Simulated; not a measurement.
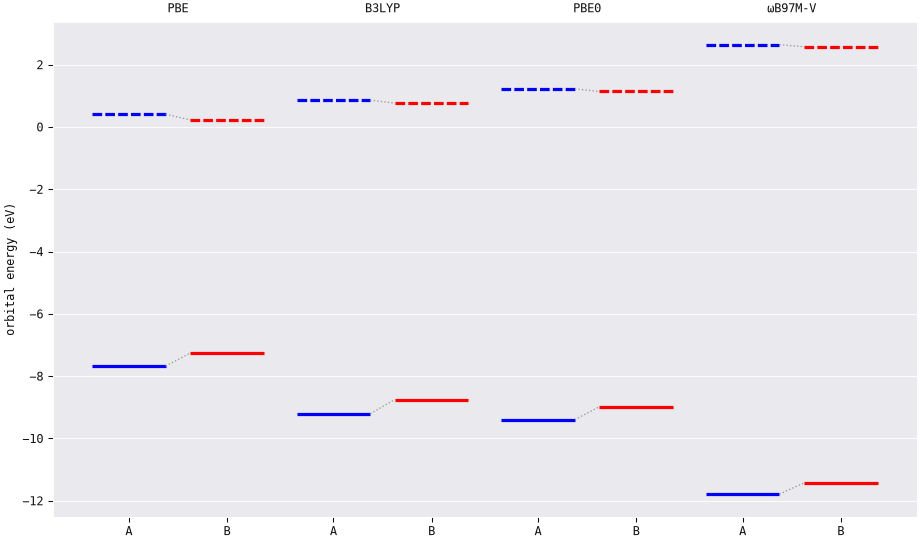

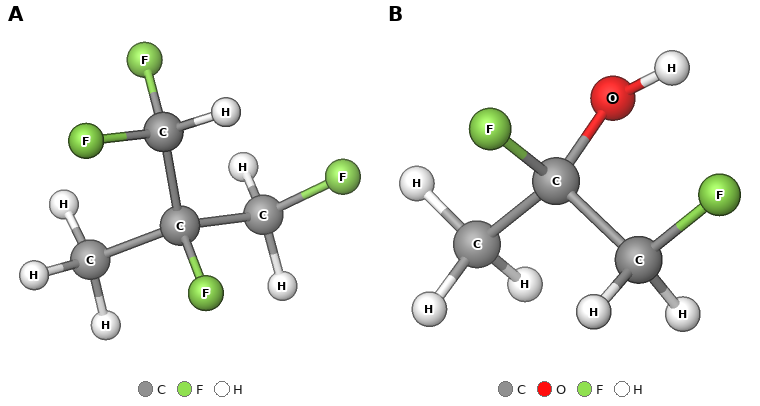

One change: A, C₄H₆F₄ (SMILES C[C@@](F)(CF)C(F)F), becomes B, C₃H₆F₂O (SMILES C[C@@](O)(F)CF). CHF₂ (bound through C) on C is replaced by OH. HOMO (solid) and LUMO (dashed) computed in def2-TZVPP at PBE0-D4/def2-TZVP geometries, both minima by their frequencies, gas phase. Empty levels above zero depend strongly on the basis.

> What does the change do to HOMO and LUMO?

PBE: the HOMO rises by 0.42 eV, the LUMO falls by 0.18 eV, and the separation goes from 8.09 to 7.48 eV. B3LYP: the HOMO rises by 0.45 eV, the LUMO falls by 0.10 eV, and the separation goes from 10.07 to 9.52 eV. PBE0: the HOMO rises by 0.41 eV, the LUMO falls by 0.09 eV, and the separation goes from 10.62 to 10.12 eV. ωB97M-V: the HOMO rises by 0.36 eV, the LUMO falls by 0.07 eV, and the separation goes from 14.43 to 14.00 eV.

> Do the functionals agree on the effect?

They agree on the direction for both levels; the HOMO shift lies between 0.36 and 0.45 eV and the LUMO shift between −0.18 and −0.07 eV, while the separations themselves differ by up to 6.5 eV between functionals.

Known limits of this run: one conformer of each flexible molecule.
